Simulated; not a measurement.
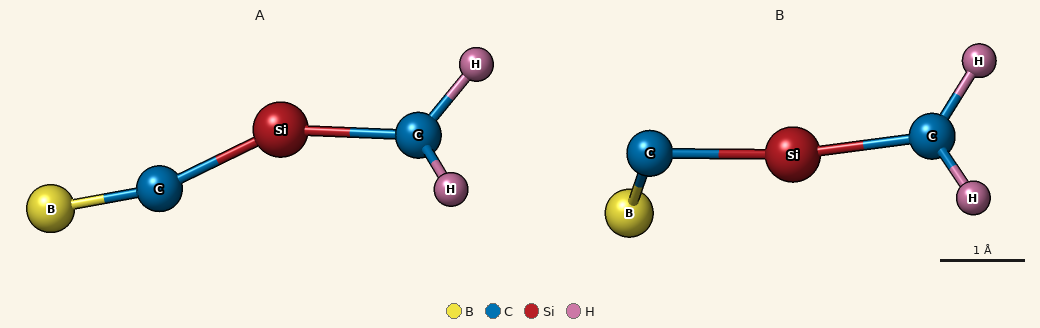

Two geometries of C2H2BSi (charge +1), drawn at one scale. One is the start of a relaxation, the other its converged end. The picture is a ball-and-stick view, seen at a tilt.

Theory: RKS PBE-D4/def2-SVP. (force threshold 0.03 eV/Å; at most 250 steps)

### Which of the two is the end point?

Structure B is the relaxed one. The B atom moves most after the best rigid fit: 0.77 Å. Largest moves by element: B 0.77 Å, C 0.72 Å, H 0.37 Å, Si 0.37 Å. Some distances before and after: B–Si 3.011 → 2.449 Å, C–Si 1.651 → 1.711 Å, C–H 1.060 → 1.107 Å, B–C 1.390 → 1.434 Å. Among the angles between lasting bonds that change: B–C–Si 163.9° → 101.9°, H–C–H 102.7° → 118.8°, C–Si–C 151.5° → 164.5°. Among other motions, groups turn about C–Si by about 105°. The energy falls by 18.4 kcal/mol in 10 geometry steps. Largest force component: 2.2 eV/Å at the start, 0.011 eV/Å at the end.

Timing: the run behind this (6 atoms in its input) needed 19 s of wall time on 2 threads of Arm Neoverse V1. Launch command: `dft run in.yaml --threads 2 --pin off --events-out ev --progress --plain --max-ram 4352MiB`. The host was shared, and the program was a development build.
